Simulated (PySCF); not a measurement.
Excited-state calculation of C5H9NOSi

System: C5H9NOSi, SMILES COc1ccn([SiH3])c1.
Method: TDDFT PBE0/def2-SVPD, vertical, gas phase, core orbitals frozen in the response (PySCF 2.14.0).

The geometry comes from this level: GFN2-xTB.

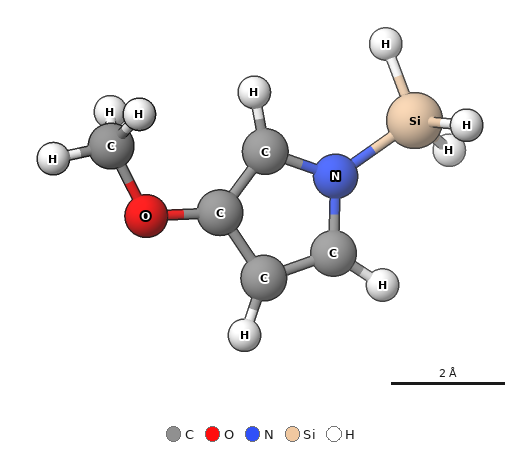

**Figure 1.** The structure as given in the input (ball-and-stick view, seen at a tilt). Bond lengths as drawn: C–C 1.36 to 1.42 Å, C–H 1.07 to 1.10 Å, C–N 1.37 to 1.38 Å, C–O 1.36 to 1.40 Å, H–Si 1.46 to 1.47 Å and N–Si 1.75 Å.

## The input
```
{"job": {"kind": "uv", "xc": "PBE0", "basis": "def2-SVPD", "nstates": 6, "ntriplets": 2}, "charge": 0, "multiplicity": 1}
C     -2.942122     0.407665     0.057932
O     -2.240376    -0.806930    -0.008361
C     -0.880698    -0.700226    -0.028778
C     -0.020592    -1.829606    -0.100597
C      1.251720    -1.347852    -0.105979
N      1.234872     0.017605    -0.045105
Si     2.637819     1.051716     0.043403
C     -0.085997     0.409710     0.006234
H     -2.724239     1.042457    -0.808358
H     -3.999853     0.148970     0.061187
H     -2.697765     0.959747     0.972517
H     -0.334999    -2.852255    -0.143775
H      2.183630    -1.876175    -0.150736
H      3.215371     0.958537     1.386926
H      2.148710     2.398608    -0.236914
H      3.579782     0.579316    -0.970106
H     -0.332260     1.450743     0.060600
```

The first line tells a small driver script what to run in PySCF; the rest is the geometry in Å.

Run as:
```bash
OMP_NUM_THREADS=1 python <driver script> task.json out
```

## Log
```
coarse grid: 14784 points
cycle   1  E = -614.4478491677  dE =  1.296e+00  |g| = 5.015e-01  |ddm| = 7.988e+00
cycle   2  E = -614.4034556667  dE =  4.439e-02  |g| = 6.878e-01  |ddm| = 2.175e+00
cycle   3  E = -614.5023734176  dE = -9.892e-02  |g| = 1.184e-01  |ddm| = 1.133e+00
cycle   4  E = -614.5048951672  dE = -2.522e-03  |g| = 5.284e-02  |ddm| = 2.575e-01
cycle   5  E = -614.5055243762  dE = -6.292e-04  |g| = 1.294e-02  |ddm| = 9.723e-02
cycle   6  E = -614.5055570012  dE = -3.263e-05  |g| = 5.017e-03  |ddm| = 2.706e-02
cycle   7  E = -614.5055624307  dE = -5.429e-06  |g| = 6.775e-04  |ddm| = 8.629e-03
final grid: 138520 points
cycle   8  E = -614.5901098826  dE = -3.563e-05  |g| = 1.044e-02  |ddm| = 1.768e-01
cycle   9  E = -614.5900823630  dE =  2.752e-05  |g| = 1.592e-02  |ddm| = 3.514e-02
cycle  10  E = -614.5901321022  dE = -4.974e-05  |g| = 1.699e-03  |ddm| = 2.004e-02
cycle  11  E = -614.5901328133  dE = -7.111e-07  |g| = 3.739e-04  |ddm| = 3.777e-03
cycle  12  E = -614.5901328421  dE = -2.876e-08  |g| = 1.663e-04  |ddm| = 9.065e-04
cycle  13  E = -614.5901328484  dE = -6.294e-09  |g| = 3.309e-05  |ddm| = 3.425e-04
cycle  14  E = -614.5901328485  dE = -1.944e-10  |g| = 1.399e-05  |ddm| = 8.755e-05
```

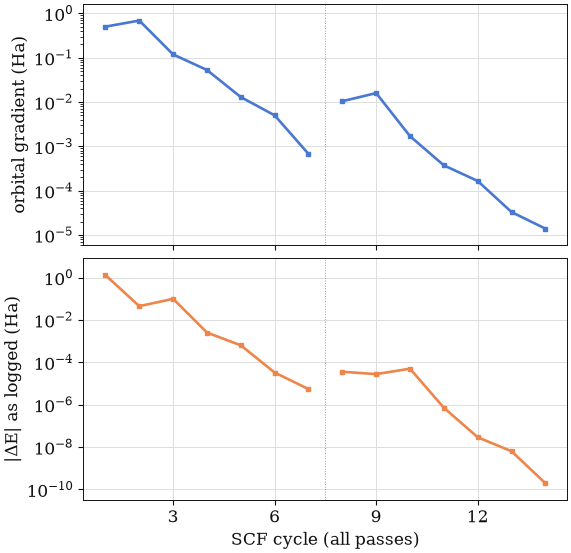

**Figure 2.** Convergence of the self-consistent field: orbital gradient and size of the energy change against the SCF cycle. The dotted line marks the change from a coarse to the final integration grid. The first 7 cycles use a coarse grid, the final grid takes over at cycle 8, and the field converges after 14 cycles in all.

```
converged SCF energy = -614.5901328485

Static polarisability (au): isotropic 95.081, principal 68.543 96.663 120.037

Singlet excitations
state   eV       nm        f      main configurations
  1   4.9966    248.1   0.00055   H->L 0.99
  2   5.6043    221.2   0.02989   H->L+1 0.86
  3   5.6386    219.9   0.01850   H->L+2 0.77, H->L+3 0.14
  4   5.7431    215.9   0.00099   H-1->L 0.97
  5   5.9294    209.1   0.00808   H->L+3 0.74, H->L+2 0.15
  6   6.0635    204.5   0.00500   H->L+4 0.89

Triplet excitations (Tamm-Dancoff, eV): 4.1794 4.9379
```

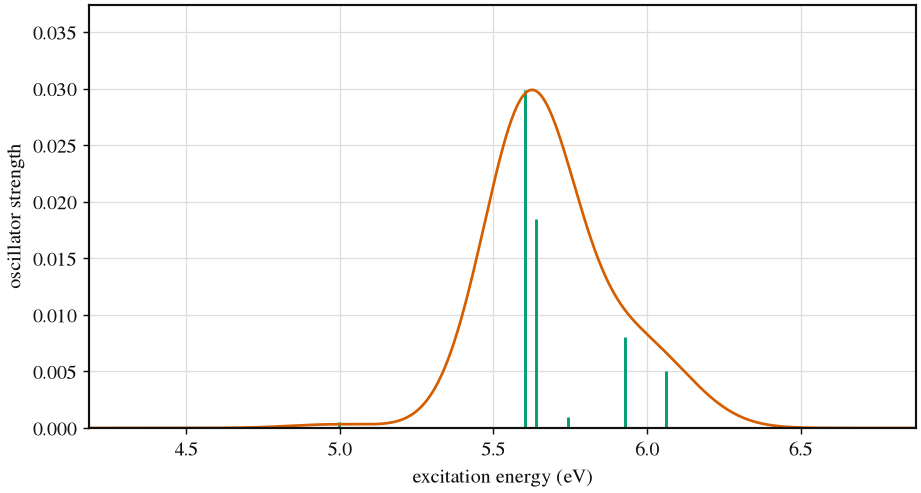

**Figure 3.** Computed excitations as sticks (degenerate states added up, dark ones marked on the axis), with a Gaussian envelope of 0.35 eV full width at half maximum, scaled to the tallest. Of the 6 states the lowest lies at 5.00 eV (f = 0.001); the strongest line is at 5.60 eV, or 221 nm (f = 0.030).

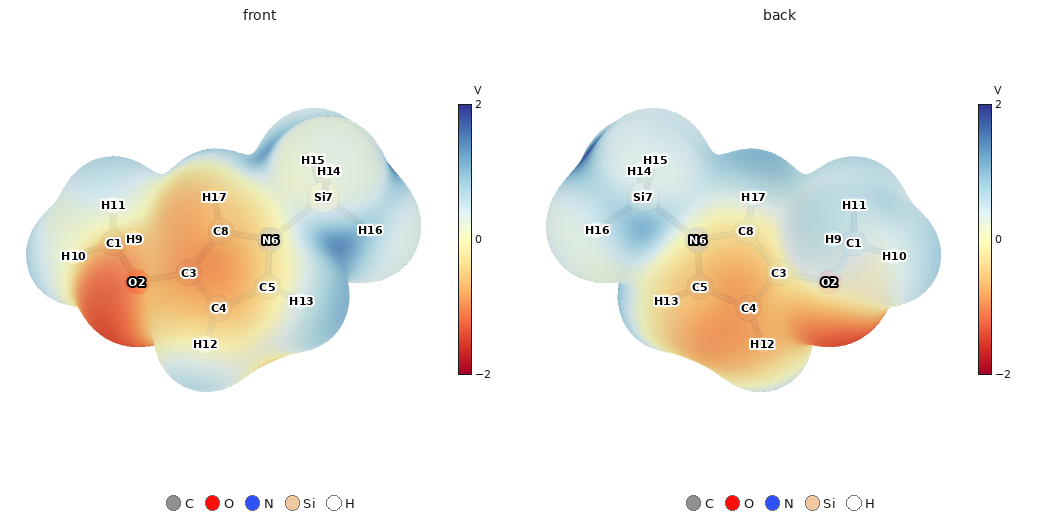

**Figure 4.** The molecular electrostatic potential painted on the density surface at 0.002 e/bohr³, seen at a tilt and from behind; the colour scale runs from red (negative) to blue (positive). Its dipole moment is 2.10 D.

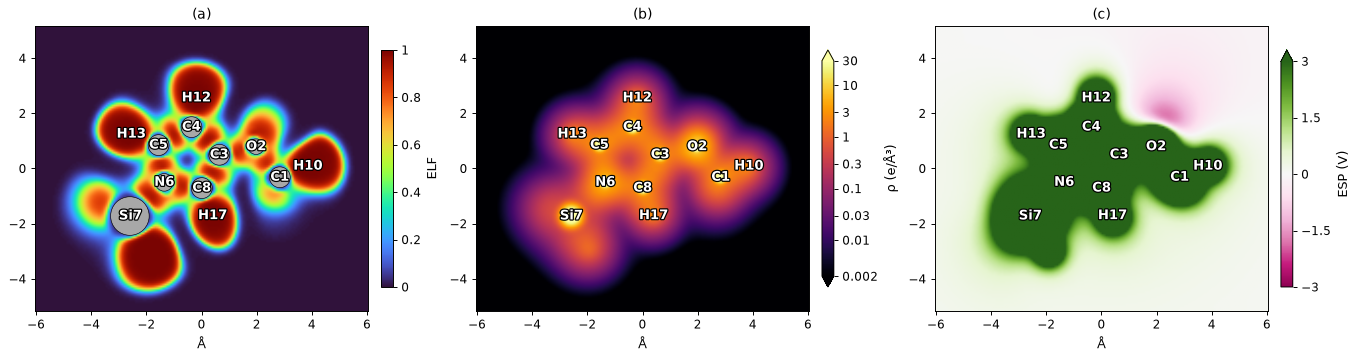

**Figure 5.** (a) ELF; (b) total electron density; (c) molecular electrostatic potential on the plane of atoms C4, C5 and H13. Grey discs, where drawn, cover atomic cores. The section cuts through C, O, N, Si and H sites. C–C (1.36 Å): ρ is about 2.2 e/Å³ halfway; the ELF peaks at about 0.95 between the atoms (a shared electron pair). C–N (1.37 Å): ρ at the midpoint is about 2.3 e/Å³; the ELF peaks at about 0.90 between the atoms, which marks a covalent bond. Si–N (1.75 Å): ρ is about 1.1 e/Å³ halfway; the ELF peaks at about 0.95 between the atoms (a shared but strongly polarised pair).

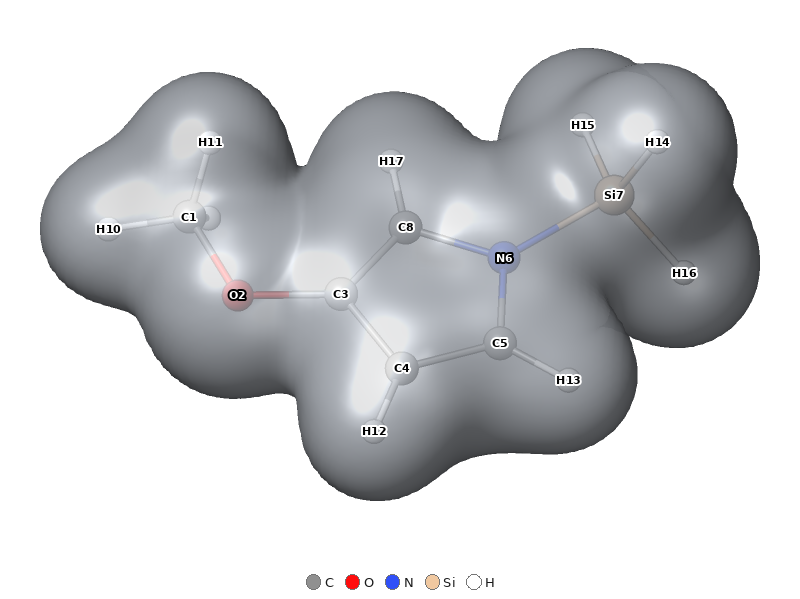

**Figure 6.** Isosurface of the total electron density at 0.05 e/Å³ (grey), seen at a tilt. At this value the surface is in one piece. On the grid the lowest density along these lines, outside the cores, is 2.2 e/Å³ (C–C, 1.36 Å), 1.9 e/Å³ (C–O, 1.36 Å), 2.1 e/Å³ (C–N, 1.37 Å) and 0.85 e/Å³ (Si–N, 1.75 Å).

## Summary

- outcome: converged
- total energy: −614.590133 hartree
- HOMO: −5.90 eV
- LUMO: 0.14 eV
- dipole moment: 2.10 D
- mean polarisability: 95.08 a.u.
- lowest singlet excitation: 5.00 eV
- hardware: 1 CPU thread, shared host
- wall time: 57 s
- peak memory: 0.99 GiB

Hardware used: one thread of Arm Neoverse V1. The machine was shared with other jobs.
